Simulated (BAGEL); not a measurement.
# doublet C2H5B− at 6 levels

Wanted: a comparison of 6 runs (UHF/STO-3G, UHF/3-21G, ROHF/6-31G*, UHF/6-31G*, ROHF/6-311+G**, UHF/6-311+G**) of doublet C2H5B−. 

The results are computed with BAGEL 1.2.2.

## 1. The structure to begin with

C2H5B−: 8 atoms, total charge -1, spin state doublet. SMILES of the parent species: `BC=C`. Geometry: relaxed at PBE0-D4/def2-TZVP. That shape belongs to the parent species and isn't relaxed for this state.

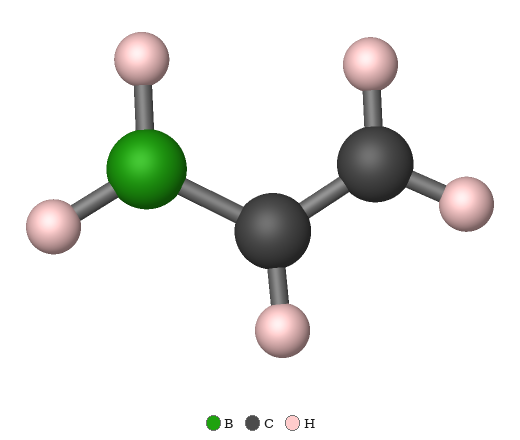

The structure, seen from a chosen angle (boron green, carbon dark grey, hydrogen pink).

## 2. The energy at UHF/STO-3G (density fitting with qzvpp-jkfit) (run 1)

calc.json

```json
{ "bagel" : [

{
  "title" : "molecule",
  "basis" : "sto-3g",
  "df_basis" : "qzvpp-jkfit",
  "angstrom" : true,
  "geometry" : [
    { "atom" : "B", "xyz" : [      -0.619200,       0.876300,      -0.693900 ] },
    { "atom" : "C", "xyz" : [       0.322000,       0.273500,       0.357500 ] },
    { "atom" : "C", "xyz" : [       0.459500,      -1.054300,       0.465500 ] },
    { "atom" : "H", "xyz" : [      -1.226400,       0.135900,      -1.414800 ] },
    { "atom" : "H", "xyz" : [      -0.762800,       2.058300,      -0.813400 ] },
    { "atom" : "H", "xyz" : [       0.897400,       0.899500,       1.037300 ] },
    { "atom" : "H", "xyz" : [      -0.092700,      -1.722500,      -0.189400 ] },
    { "atom" : "H", "xyz" : [       1.114300,      -1.523800,       1.195500 ] }
  ]
},

{
  "title" : "uhf",
  "charge" : -1,
  "nopen" : 1
},

{
  "title" : "print",
  "file" : "orbitals.molden",
  "orbitals" : true
}

]}
```

Started as:

```bash
BAGEL_NUM_THREADS=1 BAGEL calc.json > calc.out
```

Standard output:

```text
* using 1 threads per process

  ===============================================================
  ===============================================================

  *** Geometry ***

  { "atom" : "B", "xyz" : [     -1.170118,      1.655967,     -1.311281 ] },
  { "atom" : "C", "xyz" : [      0.608492,      0.516840,      0.675577 ] },
  { "atom" : "C", "xyz" : [      0.868329,     -1.992338,      0.879668 ] },
  { "atom" : "H", "xyz" : [     -2.317560,      0.256814,     -2.673585 ] },
  { "atom" : "H", "xyz" : [     -1.441483,      3.889623,     -1.537103 ] },
  { "atom" : "H", "xyz" : [      1.695840,      1.699809,      1.960213 ] },
  { "atom" : "H", "xyz" : [     -0.175178,     -3.255053,     -0.357914 ] },
  { "atom" : "H", "xyz" : [      2.105722,     -2.879565,      2.259168 ] },

  Number of auxiliary basis functions:      315

  Since a DF basis is specified, we compute 2- and 3-index integrals:
    o Being stored without compression. Storage requirement is 0.001 GB

  Number of basis functions:       20
  Number of electrons      :       22

    * METHOD: MOLECULE                             0.10

  *** Open-shell HF ***

  === Nuclear Repulsion ===
    58.0874422087

      * DIIS with orbital gradients will be used.

  === UHF iteration (sto-3g) ===
      0       -101.81347319          0.02769848           0.01
      1       -101.85587005          0.00603268           0.01
      2       -101.86175140          0.00230000           0.01
      3       -101.86463885          0.00166331           0.01
      4       -101.86620702          0.00139854           0.01
      5       -101.86897954          0.00043489           0.01
      6       -101.86899688          0.00018662           0.01
      7       -101.86900404          0.00008381           0.01
      8       -101.86900461          0.00002849           0.01
      9       -101.86900684          0.00001231           0.01
     10       -101.86900696          0.00000345           0.01
     11       -101.86900697          0.00000135           0.01
     12       -101.86900697          0.00000026           0.01
     13       -101.86900697          0.00000008           0.01
     14       -101.86900697          0.00000003           0.01
     15       -101.86900697          0.00000001           0.01
     16       -101.86900697          0.00000001           0.01
    * SCF iteration converged.

    * S^2 (UHF) is 0.9342

    * Permanent dipole moment:
           (   -0.765284,     0.908271,    -0.839576) a.u.

    * METHOD: UHF                                  0.21

    * METHOD: PRINT                                0.00

  ===============================================================
```

It took 0.46 s on 1 thread of Arm Neoverse N1, shared host; peak memory 0.081 GiB.

## 3. A single-point energy at UHF/3-21G (density fitting with qzvpp-jkfit) (run 2)

input.json

```json
{ "bagel": [

{
  "title": "molecule",
  "basis": "3-21g",
  "df_basis": "qzvpp-jkfit",
  "angstrom": "true",
  "geometry": [
    { "atom": "B", "xyz": [   -0.619200,    0.876300,   -0.693900 ] },
    { "atom": "C", "xyz": [    0.322000,    0.273500,    0.357500 ] },
    { "atom": "C", "xyz": [    0.459500,   -1.054300,    0.465500 ] },
    { "atom": "H", "xyz": [   -1.226400,    0.135900,   -1.414800 ] },
    { "atom": "H", "xyz": [   -0.762800,    2.058300,   -0.813400 ] },
    { "atom": "H", "xyz": [    0.897400,    0.899500,    1.037300 ] },
    { "atom": "H", "xyz": [   -0.092700,   -1.722500,   -0.189400 ] },
    { "atom": "H", "xyz": [    1.114300,   -1.523800,    1.195500 ] }
  ]
},
{ "title": "uhf", "charge": -1, "nopen": 1 },
{ "title": "print", "file": "orbitals.molden", "orbitals": "true" }

]}
```

Started as:

```bash
BAGEL_NUM_THREADS=1 BAGEL input.json > input.out
```

Standard output:

```text
* using 1 threads per process

  ===============================================================
  ===============================================================

  *** Geometry ***

  { "atom" : "B", "xyz" : [     -1.170118,      1.655967,     -1.311281 ] },
  { "atom" : "C", "xyz" : [      0.608492,      0.516840,      0.675577 ] },
  { "atom" : "C", "xyz" : [      0.868329,     -1.992338,      0.879668 ] },
  { "atom" : "H", "xyz" : [     -2.317560,      0.256814,     -2.673585 ] },
  { "atom" : "H", "xyz" : [     -1.441483,      3.889623,     -1.537103 ] },
  { "atom" : "H", "xyz" : [      1.695840,      1.699809,      1.960213 ] },
  { "atom" : "H", "xyz" : [     -0.175178,     -3.255053,     -0.357914 ] },
  { "atom" : "H", "xyz" : [      2.105722,     -2.879565,      2.259168 ] },

  Number of auxiliary basis functions:      315

  Since a DF basis is specified, we compute 2- and 3-index integrals:
    o Being stored without compression. Storage requirement is 0.003 GB

  Number of basis functions:       37
  Number of electrons      :       22

    * METHOD: MOLECULE                             0.10

  *** Open-shell HF ***

  === Nuclear Repulsion ===
    58.0874422087

      * DIIS with orbital gradients will be used.

  === UHF iteration (3-21g) ===
      0       -102.56499760          0.05493158           0.02
      1       -102.65363150          0.01977505           0.02
      2       -102.66778196          0.00915786           0.02
      3       -102.67167628          0.00157726           0.02
      4       -102.67338366          0.00088294           0.02
      5       -102.67421286          0.00063862           0.02
      6       -102.67501136          0.00026743           0.02
      7       -102.67505880          0.00015426           0.02
      8       -102.67507069          0.00007132           0.02
      9       -102.67507701          0.00003079           0.02
     10       -102.67507776          0.00001242           0.02
     11       -102.67507817          0.00000767           0.02
     12       -102.67507837          0.00000381           0.02
     13       -102.67507841          0.00000089           0.02
     14       -102.67507841          0.00000023           0.02
     15       -102.67507841          0.00000009           0.02
     16       -102.67507841          0.00000003           0.02
     17       -102.67507841          0.00000002           0.02
     18       -102.67507841          0.00000001           0.02
     19       -102.67507841          0.00000000           0.02
    * SCF iteration converged.

    * S^2 (UHF) is 0.8767

    * Permanent dipole moment:
           (   -0.844573,     0.949467,    -0.928541) a.u.

    * METHOD: UHF                                  0.42

    * METHOD: PRINT                                0.01

  ===============================================================
```

Run time: 0.68 s. Hardware: 1 thread of Arm Neoverse N1, shared host; peak memory 0.081 GiB.

Run 3 isn't shown in full; the table further down has it.

## 4. The energy at UHF/6-31G(d) (density fitting with qzvpp-jkfit, spherical functions) (run 4)

job.json

```json
{ "bagel" : [

{
  "title" : "molecule",
  "basis" : "6-31gs.json",
  "df_basis" : "qzvpp-jkfit",
  "angstrom" : true,
  "geometry" : [
    { "atom" : "B", "xyz" : [      -0.619200,       0.876300,      -0.693900 ] },
    { "atom" : "C", "xyz" : [       0.322000,       0.273500,       0.357500 ] },
    { "atom" : "C", "xyz" : [       0.459500,      -1.054300,       0.465500 ] },
    { "atom" : "H", "xyz" : [      -1.226400,       0.135900,      -1.414800 ] },
    { "atom" : "H", "xyz" : [      -0.762800,       2.058300,      -0.813400 ] },
    { "atom" : "H", "xyz" : [       0.897400,       0.899500,       1.037300 ] },
    { "atom" : "H", "xyz" : [      -0.092700,      -1.722500,      -0.189400 ] },
    { "atom" : "H", "xyz" : [       1.114300,      -1.523800,       1.195500 ] }
  ]
},

{ "title" : "uhf", "charge" : -1, "nopen" : 1 },

{ "title" : "print", "file" : "orbitals.molden", "orbitals" : true }

]}
```

The basis set 6-31G* is read from a file made from the Basis Set Exchange's data (not shown).

Started as:

```bash
BAGEL_NUM_THREADS=1 BAGEL job.json > job.out
```

Standard output:

```text
* using 1 threads per process

  ===============================================================
  ===============================================================

  *** Geometry ***

  { "atom" : "B", "xyz" : [     -1.170118,      1.655967,     -1.311281 ] },
  { "atom" : "C", "xyz" : [      0.608492,      0.516840,      0.675577 ] },
  { "atom" : "C", "xyz" : [      0.868329,     -1.992338,      0.879668 ] },
  { "atom" : "H", "xyz" : [     -2.317560,      0.256814,     -2.673585 ] },
  { "atom" : "H", "xyz" : [     -1.441483,      3.889623,     -1.537103 ] },
  { "atom" : "H", "xyz" : [      1.695840,      1.699809,      1.960213 ] },
  { "atom" : "H", "xyz" : [     -0.175178,     -3.255053,     -0.357914 ] },
  { "atom" : "H", "xyz" : [      2.105722,     -2.879565,      2.259168 ] },

  Number of auxiliary basis functions:      315

  Since a DF basis is specified, we compute 2- and 3-index integrals:
    o Being stored without compression. Storage requirement is 0.007 GB

  Number of basis functions:       52
  Number of electrons      :       22

    * METHOD: MOLECULE                             0.13

  *** Open-shell HF ***

  === Nuclear Repulsion ===
    58.0874422087

      * DIIS with orbital gradients will be used.

  === UHF iteration (6-31gs.json) ===
      0       -103.09471114          0.04872265           0.03
      1       -103.21516318          0.02062186           0.03
      2       -103.23531144          0.00993166           0.03
      3       -103.24122469          0.00143498           0.03
      4       -103.24265735          0.00065072           0.03
      5       -103.24331318          0.00052134           0.03
      6       -103.24415693          0.00023645           0.03
      7       -103.24422307          0.00012761           0.03
      8       -103.24423012          0.00008222           0.03
      9       -103.24423775          0.00002849           0.03
     10       -103.24423879          0.00001316           0.03
     11       -103.24423954          0.00000906           0.03
     12       -103.24423997          0.00000473           0.03
     13       -103.24424012          0.00000128           0.03
     14       -103.24424012          0.00000046           0.03
     15       -103.24424012          0.00000025           0.03
     16       -103.24424012          0.00000005           0.03
     17       -103.24424012          0.00000002           0.03
     18       -103.24424012          0.00000002           0.03
     19       -103.24424012          0.00000001           0.03
     20       -103.24424012          0.00000000           0.03
    * SCF iteration converged.

    * S^2 (UHF) is 0.8687

    * Permanent dipole moment:
           (   -0.802125,     0.883008,    -0.882562) a.u.

    * METHOD: UHF                                  0.78

    * METHOD: PRINT                                0.02

  ===============================================================
```

Wall time 1.1 s (1 thread of Arm Neoverse N1, shared host); peak memory 0.081 GiB.

Run 5 isn't shown in full; the table further down has it.

## 5. A single-point energy at UHF/6-311+G(d,p) (density fitting with qzvpp-jkfit) (run 6)

hf.json

```json
{ "bagel" : [

{
  "title" : "molecule",
  "basis" : "6-311+gss.json",
  "df_basis" : "qzvpp-jkfit",
  "angstrom" : true,
  "geometry" : [
    { "atom" : "B", "xyz" : [   -0.619200,    0.876300,   -0.693900 ] },
    { "atom" : "C", "xyz" : [    0.322000,    0.273500,    0.357500 ] },
    { "atom" : "C", "xyz" : [    0.459500,   -1.054300,    0.465500 ] },
    { "atom" : "H", "xyz" : [   -1.226400,    0.135900,   -1.414800 ] },
    { "atom" : "H", "xyz" : [   -0.762800,    2.058300,   -0.813400 ] },
    { "atom" : "H", "xyz" : [    0.897400,    0.899500,    1.037300 ] },
    { "atom" : "H", "xyz" : [   -0.092700,   -1.722500,   -0.189400 ] },
    { "atom" : "H", "xyz" : [    1.114300,   -1.523800,    1.195500 ] }
  ]
},
{
  "title" : "uhf",
  "charge" : -1,
  "nopen" : 1
},
{
  "title" : "print",
  "file" : "orbitals.molden",
  "orbitals" : true
}

]}
```

The basis set 6-311+G** is read from a file made from the Basis Set Exchange's data (not shown).

Started as:

```bash
BAGEL_NUM_THREADS=1 BAGEL hf.json > hf.out
```

Standard output:

```text
* using 1 threads per process

  ===============================================================
  ===============================================================

  *** Geometry ***

  { "atom" : "B", "xyz" : [     -1.170118,      1.655967,     -1.311281 ] },
  { "atom" : "C", "xyz" : [      0.608492,      0.516840,      0.675577 ] },
  { "atom" : "C", "xyz" : [      0.868329,     -1.992338,      0.879668 ] },
  { "atom" : "H", "xyz" : [     -2.317560,      0.256814,     -2.673585 ] },
  { "atom" : "H", "xyz" : [     -1.441483,      3.889623,     -1.537103 ] },
  { "atom" : "H", "xyz" : [      1.695840,      1.699809,      1.960213 ] },
  { "atom" : "H", "xyz" : [     -0.175178,     -3.255053,     -0.357914 ] },
  { "atom" : "H", "xyz" : [      2.105722,     -2.879565,      2.259168 ] },

  Number of auxiliary basis functions:      315

  Since a DF basis is specified, we compute 2- and 3-index integrals:
    o Being stored without compression. Storage requirement is 0.023 GB

  Number of basis functions:       96
  Number of electrons      :       22

    * METHOD: MOLECULE                             0.19

  *** Open-shell HF ***

  === Nuclear Repulsion ===
    58.0874422087

      * DIIS with orbital gradients will be used.

  === UHF iteration (6-311+gss.json) ===
      0       -102.93299161          0.06652965           0.07
      1       -103.12548360          0.04829463           0.08
      2       -103.22115646          0.03055397           0.07
      3       -103.28549033          0.00192264           0.07
      4       -103.28869908          0.00101239           0.07
      5       -103.29028272          0.00075920           0.08
      6       -103.29183480          0.00037090           0.07
      7       -103.29242777          0.00014549           0.08
      8       -103.29246066          0.00010330           0.07
      9       -103.29249744          0.00006933           0.07
     10       -103.29251105          0.00002867           0.07
     11       -103.29251663          0.00001445           0.07
     12       -103.29251800          0.00000601           0.07
     13       -103.29251851          0.00000321           0.08
     14       -103.29251864          0.00000164           0.07
     15       -103.29251867          0.00000112           0.07
     16       -103.29251867          0.00000038           0.07
     17       -103.29251867          0.00000015           0.08
     18       -103.29251867          0.00000007           0.08
     19       -103.29251867          0.00000004           0.07
     20       -103.29251867          0.00000003           0.07
     21       -103.29251867          0.00000001           0.07
     22       -103.29251867          0.00000001           0.08
    * SCF iteration converged.

    * S^2 (UHF) is 0.8514

    * Permanent dipole moment:
           (   -0.875761,     1.063670,    -0.960149) a.u.

    * METHOD: UHF                                  1.86

    * METHOD: PRINT                                0.04

  ===============================================================
```

Wall time 2.2 s (1 thread of Arm Neoverse N1, shared host); peak memory 0.086 GiB.

## 6. The series

| run | level | energy (Eh) | ⟨S²⟩ | wall time |
| --- | --- | --- | --- | --- |
| 1 | UHF/STO-3G (density fitting with qzvpp-jkfit) | -101.869007 | 0.934 | 0.46 s |
| 2 | UHF/3-21G (density fitting with qzvpp-jkfit) | -102.675078 | 0.877 | 0.68 s |
| 3 | ROHF/6-31G* (density fitting with qzvpp-jkfit, spherical functions) | -103.233137 | 0.750 | 1 s |
| 4 | UHF/6-31G* (density fitting with qzvpp-jkfit, spherical functions) | -103.244240 | 0.869 | 1.1 s |
| 5 | ROHF/6-311+G** (density fitting with qzvpp-jkfit) | -103.284214 | 0.750 | 2.2 s |
| 6 | UHF/6-311+G** (density fitting with qzvpp-jkfit) | -103.292519 | 0.851 | 2.2 s |

## 7. Summary of results

```
           quantity          value
run 6: total energy  -103.29252 Eh
        run 6: ⟨S²⟩          0.851
```

What this shows: Spin contamination: run 1 ⟨S²⟩ = 0.93, run 2 ⟨S²⟩ = 0.88, run 4 ⟨S²⟩ = 0.87, run 6 ⟨S²⟩ = 0.85. All runs together took 7.7 s, the longest 2.2 s.
